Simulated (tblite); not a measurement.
**Run report: C₅H₉FSi₂, geometry relaxation (part 1 of 2)**

C₅H₉FSi₂, computed with GFN2-xTB geometry optimisation, gas phase (tblite 0.8.0).

It belongs to a series of runs on one base structure; here: Br replaced by F.

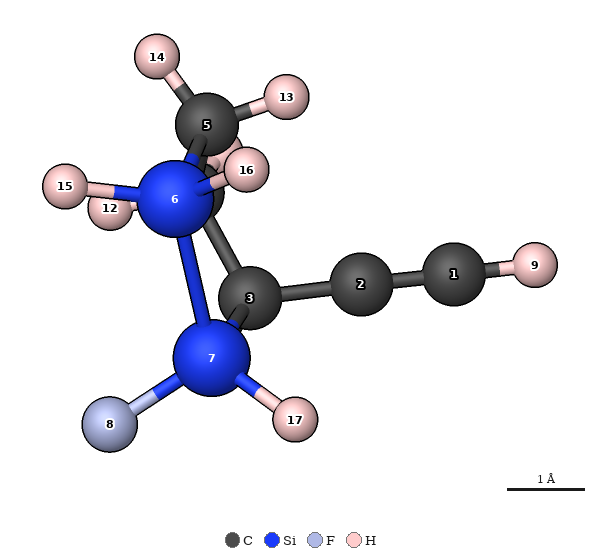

The input geometry (ball-and-stick view, seen at a tilt; atoms are numbered from 1 in the order of the input).

### Key numbers

```tsv
quantity	value
outcome	converged
total energy	−638.4048 eV
hardware	1 CPU thread, shared host
wall time	1.5 s
peak memory	0.18 GiB
```

### Input file
```
{"job": {"kind": "relax", "xc": "GFN2-xTB", "basis": "xTB"}, "charge": 0, "multiplicity": 1}
C      2.818900    -0.383300     0.947100
C      1.814100    -0.626900     0.308000
C      0.616400    -0.945200    -0.469000
C      0.241900     0.242700    -1.426800
C     -0.367400     1.421500    -0.633900
Si    -1.766700     0.827400     0.507100
Si    -0.912800    -1.338700     0.652000
F     -1.841800    -2.385800    -0.115200
H      3.698000    -0.163000     1.504900
H      0.801100    -1.835300    -1.073700
H      1.122400     0.572800    -1.976400
H     -0.487500    -0.117300    -2.164400
H      0.401400     1.910000    -0.024300
H     -0.750600     2.171400    -1.342000
H     -3.080900     0.895800    -0.181600
H     -1.757700     1.582300     1.806500
H     -0.555800    -1.816300     2.024600
```

The first line tells a small driver script what to run in tblite; the rest is the geometry in Å.

Run as:
```bash
OMP_NUM_THREADS=1 python <driver script> task.json out
```

### The program's output
```
step      E/eV     max force
  0    -638.18921    1.759
  1    -638.23248    3.211
  2    -638.28990    1.114
  3    -638.31668    0.613
  4    -638.34384    0.360
  5    -638.35494    0.291
  6    -638.36432    0.236
  7    -638.37121    0.229
  8    -638.37904    0.245
  9    -638.38472    0.212
 10    -638.38839    0.147
 11    -638.39082    0.123
 12    -638.39314    0.115
 13    -638.39509    0.097
 14    -638.39640    0.093
 15    -638.39718    0.062
 16    -638.39772    0.057
 17    -638.39819    0.052
 18    -638.39860    0.054
 19    -638.39895    0.051
 20    -638.39930    0.049
 21    -638.39963    0.048
 22    -638.39995    0.047
 23    -638.40026    0.042
 24    -638.40060    0.045
 25    -638.40095    0.042
 26    -638.40128    0.042
 27    -638.40157    0.039
 28    -638.40185    0.034
 29    -638.40214    0.038
 30    -638.40241    0.046
 31    -638.40265    0.046
 32    -638.40289    0.037
 33    -638.40316    0.048
 34    -638.40344    0.044
 35    -638.40363    0.029
 36    -638.40375    0.028
 37    -638.40387    0.026
 38    -638.40400    0.032
 39    -638.40413    0.027
 40    -638.40421    0.017
 41    -638.40424    0.015
 42    -638.40428    0.015
 43    -638.40432    0.018
 44    -638.40437    0.017
 45    -638.40441    0.016
 46    -638.40446    0.016
 47    -638.40452    0.021
 48    -638.40461    0.026
 49    -638.40469    0.021
 50    -638.40474    0.020
 51    -638.40476    0.018
 52    -638.40479    0.013
 53    -638.40481    0.014
 54    -638.40483    0.011
 55    -638.40484    0.005
```

### Trajectory as extended XYZ (Å, eV, eV/Å), 28 of the 56 frames kept, from step=0 to step=55
```
17
Properties=species:S:1:pos:R:3:forces:R:3 step=0 energy=-638.18921
C     2.8189   -0.3833    0.9471   -1.1780  -0.2590  -0.7380
C     1.8141   -0.6269    0.3080    0.9510   0.1260   0.5520
C     0.6164   -0.9452   -0.4690    0.1240   0.4520   0.0050
C     0.2419    0.2427   -1.4268   -0.2160  -0.2620   0.7700
C    -0.3674    1.4215   -0.6339    0.0450   0.1880  -0.4260
Si   -1.7667    0.8274    0.5071   -0.2320  -0.4650   0.4710
Si   -0.9128   -1.3387    0.6520    0.4260   1.3530   1.0410
F    -1.8418   -2.3858   -0.1152   -0.2160  -0.6230  -0.2150
H     3.6980   -0.1630    1.5049   -0.4950  -0.1050  -0.3090
H     0.8011   -1.8353   -1.0737    0.3170   0.0020  -0.1300
H     1.1224    0.5728   -1.9764    0.1190   0.0000   0.0380
H    -0.4875   -0.1173   -2.1644    0.0680   0.0250   0.1810
H     0.4014    1.9100   -0.0243    0.0000  -0.1140  -0.2250
H    -0.7506    2.1714   -1.3420    0.2870  -0.1260   0.1340
H    -3.0809    0.8958   -0.1816    0.2330   0.1750   0.2030
H    -1.7577    1.5823    1.8065   -0.1130  -0.2050  -0.5960
H    -0.5558   -1.8163    2.0246   -0.1210  -0.1610  -0.7550
17
Properties=species:S:1:pos:R:3:forces:R:3 step=2 energy=-638.28990
C     2.8106   -0.3842    0.9423   -0.9310  -0.2010  -0.5780
C     1.8145   -0.6305    0.3060    0.5480   0.1200   0.2780
C     0.6230   -0.9309   -0.4666   -0.1050  -0.2760   0.0300
C     0.2365    0.2350   -1.4029    0.2180   0.2140  -0.2930
C    -0.3667    1.4263   -0.6455   -0.1490  -0.2640   0.4280
Si   -1.7742    0.8125    0.5221    0.0020   0.1040  -0.1440
Si   -0.9010   -1.2958    0.6841   -0.3210  -0.1950  -0.3460
F    -1.8452   -2.4033   -0.1192    0.6180   0.4450   0.5220
H     3.6766   -0.1677    1.4916    0.0040   0.0050   0.0080
H     0.8124   -1.8336   -1.0772    0.1320   0.3040   0.1260
H     1.1248    0.5720   -1.9736   -0.2290  -0.1420   0.2890
H    -0.4848   -0.1166   -2.1570    0.0780  -0.0330   0.2850
H     0.4015    1.9061   -0.0324    0.0380  -0.0430  -0.1400
H    -0.7408    2.1681   -1.3388    0.0790   0.1590  -0.2260
H    -3.0726    0.9021   -0.1742    0.1030   0.1220   0.1560
H    -1.7619    1.5753    1.7856   -0.1120  -0.0190  -0.2230
H    -0.5597   -1.8229    1.9988    0.0270  -0.2980  -0.1720
17
Properties=species:S:1:pos:R:3:forces:R:3 step=4 energy=-638.34384
C     2.7966   -0.3860    0.9341    0.1660   0.0650   0.1200
C     1.8117   -0.6329    0.3008   -0.3020  -0.0760  -0.1800
C     0.6200   -0.9353   -0.4637   -0.1600   0.0890   0.0160
C     0.2411    0.2391   -1.4035   -0.1470  -0.0800   0.2210
C    -0.3733    1.4197   -0.6352    0.0190   0.1140  -0.1290
Si   -1.7756    0.8127    0.5194    0.0260   0.0370  -0.0940
Si   -0.9095   -1.2919    0.6785    0.1940   0.1480   0.0650
F    -1.8194   -2.3899   -0.0977    0.1130  -0.0970   0.0980
H     3.6663   -0.1699    1.4853   -0.1080  -0.0200  -0.0710
H     0.8220   -1.8215   -1.0737    0.1070   0.0060  -0.0470
H     1.1189    0.5671   -1.9618    0.1280   0.0410   0.0480
H    -0.4815   -0.1183   -2.1433   -0.0420  -0.0670   0.0770
H     0.4038    1.9032   -0.0399    0.0350  -0.0260  -0.0140
H    -0.7333    2.1713   -1.3450    0.1130  -0.0840   0.0370
H    -3.0670    0.9097   -0.1656   -0.0670   0.1180   0.0450
H    -1.7684    1.5734    1.7708   -0.1000   0.0740  -0.0450
H    -0.5595   -1.8385    1.9836    0.0240  -0.2430  -0.1470
17
Properties=species:S:1:pos:R:3:forces:R:3 step=6 energy=-638.36432
C     2.7855   -0.3861    0.9285    0.0450   0.0320   0.0430
C     1.8024   -0.6364    0.2936   -0.0800   0.0290   0.0320
C     0.6112   -0.9335   -0.4614   -0.0160  -0.0040  -0.0480
C     0.2376    0.2382   -1.3923   -0.0440  -0.0090  -0.0340
C    -0.3755    1.4211   -0.6352    0.1040   0.0860  -0.0760
Si   -1.7764    0.8140    0.5145    0.0160   0.1360  -0.0770
Si   -0.9030   -1.2762    0.6834    0.1370  -0.0530   0.0740
F    -1.7973   -2.3898   -0.0792   -0.0190  -0.1720  -0.0090
H     3.6527   -0.1726    1.4767    0.0310   0.0110   0.0080
H     0.8349   -1.8124   -1.0743   -0.0250  -0.0410  -0.0580
H     1.1204    0.5652   -1.9496    0.0460   0.0160   0.0590
H    -0.4817   -0.1232   -2.1292   -0.0990  -0.0620  -0.0310
H     0.4074    1.8996   -0.0464    0.0450   0.0180   0.0740
H    -0.7215    2.1698   -1.3483    0.0290  -0.0020  -0.0390
H    -3.0666    0.9223   -0.1568   -0.1660   0.0900  -0.0380
H    -1.7791    1.5759    1.7564   -0.0810   0.1440   0.0930
H    -0.5581   -1.8639    1.9627    0.0770  -0.2220   0.0260
17
Properties=species:S:1:pos:R:3:forces:R:3 step=8 energy=-638.37904
C     2.7779   -0.3843    0.9259   -0.1120  -0.0110  -0.0580
C     1.7924   -0.6357    0.2926    0.1580   0.0940   0.1620
C     0.6038   -0.9336   -0.4636    0.1480  -0.0510  -0.0400
C     0.2324    0.2374   -1.3885    0.0680   0.0220  -0.1670
C    -0.3698    1.4276   -0.6392    0.0440  -0.0300   0.0530
Si   -1.7758    0.8259    0.5050   -0.0580   0.0590   0.0680
Si   -0.8907   -1.2713    0.6905   -0.1470  -0.1130   0.0510
F    -1.7807   -2.4009   -0.0647   -0.0070  -0.0830   0.0030
H     3.6462   -0.1734    1.4716    0.0570   0.0220   0.0300
H     0.8419   -1.8085   -1.0789   -0.0940  -0.0280  -0.0380
H     1.1243    0.5646   -1.9362   -0.0560  -0.0390   0.0020
H    -0.4893   -0.1312   -2.1212   -0.0440   0.0200  -0.0590
H     0.4137    1.8985   -0.0455    0.0440   0.0360   0.0500
H    -0.7107    2.1697   -1.3549    0.0090   0.1100  -0.1100
H    -3.0787    0.9385   -0.1532   -0.0560   0.0570  -0.0240
H    -1.7932    1.5890    1.7529   -0.0540   0.0930   0.0120
H    -0.5506   -1.9002    1.9503    0.0990  -0.1570   0.0640
17
Properties=species:S:1:pos:R:3:forces:R:3 step=10 energy=-638.38839
C     2.7755   -0.3816    0.9266    0.0110   0.0160   0.0150
C     1.7883   -0.6313    0.2973    0.0600   0.0250   0.0160
C     0.6054   -0.9351   -0.4668    0.0150  -0.0080   0.0440
C     0.2308    0.2365   -1.3932    0.0280  -0.0030  -0.0040
C    -0.3634    1.4323   -0.6416   -0.0540  -0.0300   0.0350
Si   -1.7784    0.8372    0.5020   -0.0510  -0.0590   0.0860
Si   -0.8893   -1.2757    0.6979   -0.1430  -0.0320   0.0130
F    -1.7726   -2.4150   -0.0568   -0.0010  -0.0280   0.0140
H     3.6460   -0.1723    1.4706    0.0300   0.0250   0.0290
H     0.8400   -1.8095   -1.0848   -0.0620  -0.0090   0.0040
H     1.1260    0.5631   -1.9301   -0.0330  -0.0350  -0.1100
H    -0.4972   -0.1350   -2.1210    0.0390   0.0770  -0.0340
H     0.4202    1.9002   -0.0411   -0.0060  -0.0010  -0.0330
H    -0.7027    2.1744   -1.3635    0.0610   0.0510  -0.0070
H    -3.0908    0.9524   -0.1531    0.0690   0.0350   0.0150
H    -1.8055    1.6044    1.7533   -0.0340   0.0420  -0.0620
H    -0.5392   -1.9329    1.9474    0.0690  -0.0660  -0.0210
17
Properties=species:S:1:pos:R:3:forces:R:3 step=12 energy=-638.39314
C     2.7768   -0.3788    0.9291    0.0750   0.0290   0.0530
C     1.7897   -0.6278    0.3002   -0.0510  -0.0380  -0.0730
C     0.6071   -0.9360   -0.4653   -0.0960   0.0320   0.0540
C     0.2316    0.2359   -1.3954   -0.0310  -0.0010   0.0850
C    -0.3636    1.4328   -0.6410   -0.0320   0.0010  -0.0180
Si   -1.7825    0.8383    0.5063    0.0340  -0.0560  -0.0100
Si   -0.8972   -1.2801    0.7027    0.0370   0.0030  -0.0040
F    -1.7707   -2.4245   -0.0536   -0.0260  -0.0300   0.0010
H     3.6485   -0.1699    1.4725    0.0090   0.0250   0.0200
H     0.8342   -1.8110   -1.0870   -0.0280   0.0170   0.0570
H     1.1246    0.5601   -1.9356   -0.0080  -0.0160  -0.0940
H    -0.4983   -0.1313   -2.1241    0.0430   0.0510  -0.0060
H     0.4224    1.9008   -0.0411   -0.0410  -0.0330  -0.0400
H    -0.6951    2.1796   -1.3673    0.0530  -0.0330   0.0780
H    -3.0920    0.9609   -0.1526    0.0570   0.0210   0.0100
H    -1.8133    1.6148    1.7501   -0.0240   0.0390  -0.0320
H    -0.5292   -1.9517    1.9449    0.0290  -0.0100  -0.0800
17
Properties=species:S:1:pos:R:3:forces:R:3 step=14 energy=-638.39640
C     2.7773   -0.3760    0.9311    0.0000   0.0080   0.0050
C     1.7910   -0.6269    0.2999   -0.0180  -0.0280  -0.0150
C     0.6034   -0.9351   -0.4609   -0.0290   0.0390   0.0090
C     0.2312    0.2360   -1.3930   -0.0200   0.0050   0.0070
C    -0.3656    1.4321   -0.6403    0.0300  -0.0060  -0.0130
Si   -1.7836    0.8357    0.5092    0.0610   0.0070  -0.0400
Si   -0.9016   -1.2828    0.7063    0.0870  -0.0230  -0.0240
F    -1.7692   -2.4326   -0.0495   -0.0320  -0.0090  -0.0030
H     3.6499   -0.1666    1.4745   -0.0170   0.0190  -0.0030
H     0.8286   -1.8099   -1.0844   -0.0260   0.0160   0.0730
H     1.1217    0.5561   -1.9439   -0.0190  -0.0090  -0.0020
H    -0.4963   -0.1255   -2.1255   -0.0090  -0.0030   0.0030
H     0.4219    1.8989   -0.0438   -0.0130  -0.0260   0.0260
H    -0.6860    2.1823   -1.3662   -0.0160  -0.0290   0.0530
H    -3.0888    0.9692   -0.1510    0.0110   0.0030  -0.0160
H    -1.8212    1.6247    1.7441   -0.0080   0.0290  -0.0050
H    -0.5197   -1.9676    1.9365    0.0170   0.0060  -0.0550
17
Properties=species:S:1:pos:R:3:forces:R:3 step=16 energy=-638.39772
C     2.7765   -0.3746    0.9315   -0.0380  -0.0020  -0.0190
C     1.7909   -0.6279    0.2993    0.0210   0.0090   0.0290
C     0.6006   -0.9326   -0.4588    0.0410   0.0110  -0.0170
C     0.2301    0.2363   -1.3920    0.0070  -0.0020  -0.0420
C    -0.3647    1.4313   -0.6403    0.0290  -0.0090   0.0170
Si   -1.7809    0.8353    0.5082    0.0090   0.0130   0.0050
Si   -0.8990   -1.2849    0.7060   -0.0050  -0.0070  -0.0260
F    -1.7696   -2.4359   -0.0473   -0.0150   0.0160   0.0020
H     3.6491   -0.1643    1.4749   -0.0220   0.0130  -0.0090
H     0.8251   -1.8084   -1.0792   -0.0190  -0.0130   0.0340
H     1.1195    0.5539   -1.9467   -0.0080  -0.0040   0.0190
H    -0.4963   -0.1237   -2.1255   -0.0360  -0.0210   0.0020
H     0.4213    1.8966   -0.0432    0.0250  -0.0100   0.0500
H    -0.6833    2.1821   -1.3632   -0.0410   0.0130   0.0040
H    -3.0867    0.9729   -0.1511    0.0180  -0.0080  -0.0200
H    -1.8250    1.6303    1.7407    0.0040   0.0080  -0.0200
H    -0.5147   -1.9744    1.9297    0.0290  -0.0080  -0.0090
17
Properties=species:S:1:pos:R:3:forces:R:3 step=18 energy=-638.39860
C     2.7755   -0.3732    0.9319   -0.0080   0.0080  -0.0010
C     1.7907   -0.6282    0.3000   -0.0060   0.0220   0.0030
C     0.6009   -0.9301   -0.4585    0.0090  -0.0210  -0.0140
C     0.2294    0.2362   -1.3938    0.0050  -0.0040  -0.0120
C    -0.3620    1.4307   -0.6397   -0.0010   0.0070   0.0200
Si   -1.7782    0.8358    0.5077   -0.0230  -0.0100   0.0210
Si   -0.8971   -1.2871    0.7039   -0.0480   0.0250   0.0040
F    -1.7719   -2.4373   -0.0465   -0.0020   0.0260   0.0000
H     3.6475   -0.1616    1.4749   -0.0060   0.0130   0.0020
H     0.8212   -1.8090   -1.0734    0.0090  -0.0380  -0.0140
H     1.1180    0.5524   -1.9482    0.0160   0.0060  -0.0070
H    -0.4990   -0.1239   -2.1259   -0.0240  -0.0160   0.0140
H     0.4227    1.8943   -0.0390    0.0300  -0.0110   0.0210
H    -0.6845    2.1825   -1.3601   -0.0160   0.0170   0.0070
H    -3.0840    0.9744   -0.1530    0.0280  -0.0130  -0.0170
H    -1.8270    1.6349    1.7378    0.0100  -0.0010  -0.0220
H    -0.5092   -1.9789    1.9250    0.0270  -0.0080  -0.0040
17
Properties=species:S:1:pos:R:3:forces:R:3 step=20 energy=-638.39930
C     2.7745   -0.3714    0.9323    0.0140   0.0150   0.0130
C     1.7901   -0.6270    0.3005   -0.0330   0.0130  -0.0250
C     0.6016   -0.9295   -0.4591   -0.0370  -0.0300  -0.0010
C     0.2292    0.2359   -1.3958   -0.0080  -0.0020   0.0260
C    -0.3599    1.4305   -0.6378   -0.0100   0.0040   0.0040
Si   -1.7773    0.8353    0.5087   -0.0060  -0.0070  -0.0030
Si   -0.8985   -1.2873    0.7027   -0.0070   0.0180   0.0290
F    -1.7747   -2.4366   -0.0462   -0.0070   0.0190  -0.0070
H     3.6458   -0.1582    1.4752    0.0030   0.0140   0.0090
H     0.8184   -1.8122   -1.0694    0.0270  -0.0270  -0.0310
H     1.1176    0.5516   -1.9503    0.0080   0.0060  -0.0180
H    -0.5026   -0.1250   -2.1253    0.0010   0.0000   0.0230
H     0.4256    1.8914   -0.0343    0.0080  -0.0180  -0.0180
H    -0.6866    2.1839   -1.3564    0.0190   0.0000   0.0320
H    -3.0797    0.9745   -0.1562    0.0060  -0.0140  -0.0240
H    -1.8277    1.6387    1.7339    0.0090   0.0070   0.0060
H    -0.5027   -1.9825    1.9206    0.0130   0.0020  -0.0150
17
Properties=species:S:1:pos:R:3:forces:R:3 step=22 energy=-638.39995
C     2.7725   -0.3690    0.9325   -0.0070   0.0100  -0.0010
C     1.7882   -0.6247    0.2999   -0.0120  -0.0010  -0.0090
C     0.6001   -0.9312   -0.4599   -0.0130  -0.0120   0.0040
C     0.2287    0.2354   -1.3962   -0.0080  -0.0100   0.0210
C    -0.3585    1.4301   -0.6353    0.0050  -0.0180  -0.0030
Si   -1.7769    0.8345    0.5095    0.0090   0.0170  -0.0130
Si   -0.9005   -1.2859    0.7036    0.0340  -0.0160   0.0150
F    -1.7771   -2.4340   -0.0459   -0.0170   0.0140  -0.0100
H     3.6437   -0.1541    1.4757   -0.0110   0.0120   0.0000
H     0.8181   -1.8167   -1.0677    0.0170   0.0120  -0.0190
H     1.1172    0.5511   -1.9528   -0.0270  -0.0080  -0.0010
H    -0.5060   -0.1261   -2.1225    0.0100   0.0130   0.0110
H     0.4292    1.8872   -0.0312   -0.0040  -0.0130  -0.0260
H    -0.6870    2.1855   -1.3509    0.0360  -0.0020   0.0300
H    -3.0751    0.9736   -0.1608   -0.0200  -0.0140  -0.0300
H    -1.8279    1.6426    1.7302    0.0030   0.0130   0.0280
H    -0.4955   -1.9863    1.9149    0.0050   0.0020   0.0020
17
Properties=species:S:1:pos:R:3:forces:R:3 step=24 energy=-638.40060
C     2.7695   -0.3659    0.9322   -0.0290   0.0040  -0.0150
C     1.7855   -0.6224    0.2989    0.0240  -0.0150   0.0190
C     0.5979   -0.9340   -0.4606    0.0350   0.0110   0.0010
C     0.2276    0.2341   -1.3951   -0.0040  -0.0150  -0.0090
C    -0.3567    1.4285   -0.6327    0.0130  -0.0210   0.0070
Si   -1.7764    0.8353    0.5095   -0.0050   0.0170   0.0100
Si   -0.9003   -1.2854    0.7056    0.0200  -0.0220  -0.0160
F    -1.7802   -2.4302   -0.0458   -0.0180   0.0160  -0.0040
H     3.6405   -0.1492    1.4759   -0.0250   0.0110  -0.0100
H     0.8195   -1.8200   -1.0680    0.0000   0.0410  -0.0040
H     1.1149    0.5498   -1.9548   -0.0380  -0.0200   0.0130
H    -0.5090   -0.1266   -2.1187   -0.0070   0.0090  -0.0160
H     0.4329    1.8822   -0.0300    0.0100  -0.0030   0.0000
H    -0.6845    2.1873   -1.3438    0.0320   0.0070  -0.0050
H    -3.0723    0.9719   -0.1675   -0.0100  -0.0140  -0.0180
H    -1.8280    1.6474    1.7284   -0.0030   0.0020   0.0160
H    -0.4879   -1.9908    1.9096    0.0050  -0.0090   0.0310
17
Properties=species:S:1:pos:R:3:forces:R:3 step=26 energy=-638.40128
C     2.7658   -0.3615    0.9319   -0.0110   0.0070  -0.0030
C     1.7831   -0.6212    0.2984    0.0210  -0.0230   0.0120
C     0.5974   -0.9362   -0.4612    0.0200   0.0170  -0.0050
C     0.2256    0.2315   -1.3943   -0.0130   0.0000  -0.0200
C    -0.3538    1.4256   -0.6297    0.0030   0.0090   0.0140
Si   -1.7761    0.8371    0.5101   -0.0130  -0.0150   0.0230
Si   -0.8984   -1.2866    0.7067   -0.0090   0.0010  -0.0140
F    -1.7858   -2.4250   -0.0466   -0.0090   0.0160   0.0050
H     3.6356   -0.1427    1.4758   -0.0110   0.0160  -0.0010
H     0.8210   -1.8211   -1.0689    0.0000   0.0310  -0.0060
H     1.1101    0.5472   -1.9568   -0.0060  -0.0160   0.0020
H    -0.5130   -0.1264   -2.1161   -0.0260  -0.0070  -0.0260
H     0.4378    1.8763   -0.0285    0.0260  -0.0050   0.0260
H    -0.6791    2.1895   -1.3359    0.0250   0.0040  -0.0330
H    -3.0698    0.9687   -0.1765    0.0200  -0.0120   0.0090
H    -1.8283    1.6531    1.7282   -0.0100  -0.0140  -0.0080
H    -0.4791   -1.9960    1.9065   -0.0060  -0.0080   0.0260
```

Hardware: one thread of Intel Xeon at 2.5 GHz. The machine was shared with other jobs.
